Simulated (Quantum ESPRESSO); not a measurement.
# Energy and gap at +3 % biaxial strain: honeycomb GeSe, 1 layer

**Set-up.** Quantum ESPRESSO 7.5 driven by ASE, PBE, GBRV ultrasoft, ESM (bc1); atomic heights clamped; cell area 11.666 Å² at zero strain.

| strain (%) | energy (meV a cell) | gap on the mesh (eV) |
| --- | --- | --- |
| −3 | 36.05 | 2.257 |
| −1.5 | 8.51 | 2.326 |
| 0 | 0.00 | 2.296 |
| +1.5 | 8.37 | 2.254 |

To predict: What are energy and gap at +3 %, and how stiff is the sheet?

By hand: About zero, E'' = (8.51 + 8.37 − 2 × 0.00)/1.5² = 7.50 meV per %² and E' = (8.37 − 8.51)/3 = −0.05 meV per %. With E = A K ε², where K = (C11 + C22)/2 + C12 (C11 + C12 for a hexagonal sheet), K = 7.50 × 10/(2 × 11.666) × 16.02 = 52 N/m. The parabola gives E(+3 %) = 0.00 + 3 × (−0.05) + 4.5 × 7.50 = 33.6 meV. Continuing the last slope, the gap is 2 × 2.254 − 2.296 = 2.212 eV.

What the calculation gave: E = 31.7 meV and the gap 2.094 eV. The parabola misses by +1.9 meV, too high, since bonds soften under tension. The gap's line misses by +0.118 eV: the gap is not linear in strain.

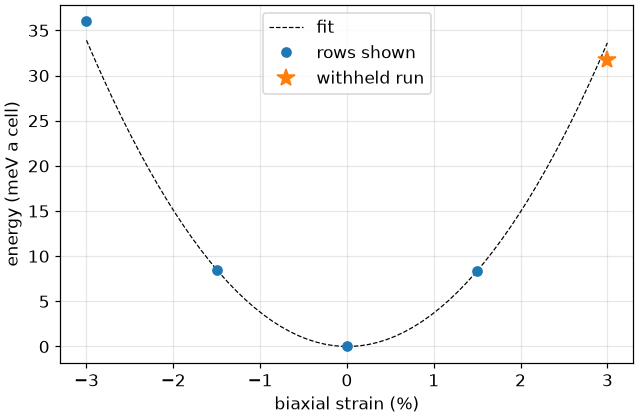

The rows shown, the fit and the withheld run.

**Limits.** Clamped heights stiffen sheets with several planes. Semilocal gap, no spin-orbit coupling.

Run time: 2.5 min on 2 MPI ranks of Arm Neoverse V2, shared host (Quantum ESPRESSO, whole script of 5 runs, PBE, GeSe, k-mesh 12×12×1, cutoff 40 Ry).
